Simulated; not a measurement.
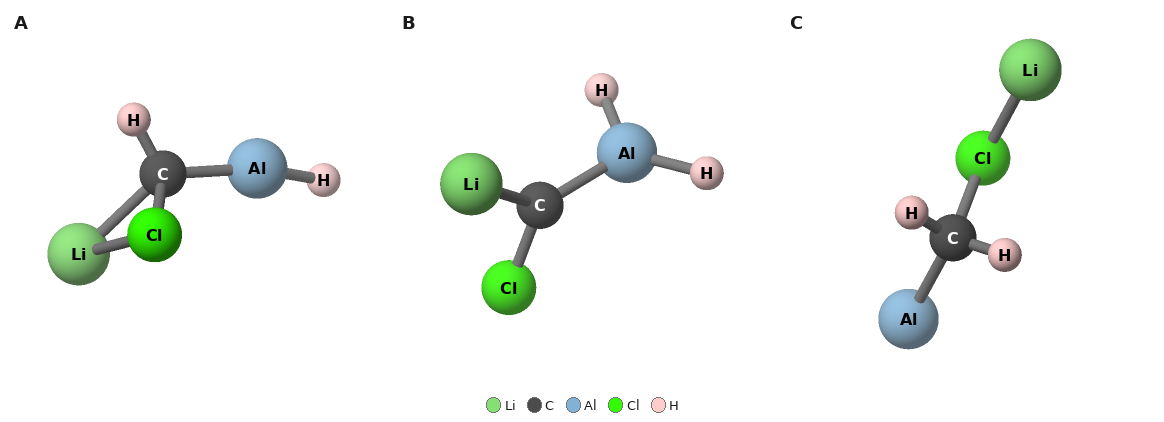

3 stationary structures of one formula. The species has charge +1 and is a spin singlet. Geometries: PBE-D4/def2-SVP. Electronic energies: PBE-D4/def2-SVP, without zero-point energy. No frequency run is at hand to confirm each as a minimum.

Rank them by energy, lowest first.

C is lowest (Cs); A lies 99.6 kJ/mol above it (C1), B lies 269.2 kJ/mol above it (Cs).

Time and hardware: 3 timed runs behind this (inputs of 6 atoms) took 4.4 to 25 s of wall time each, on 2 threads of Intel Xeon 6975P-C. The hosts were shared, so the times are rough. The program was a development build.
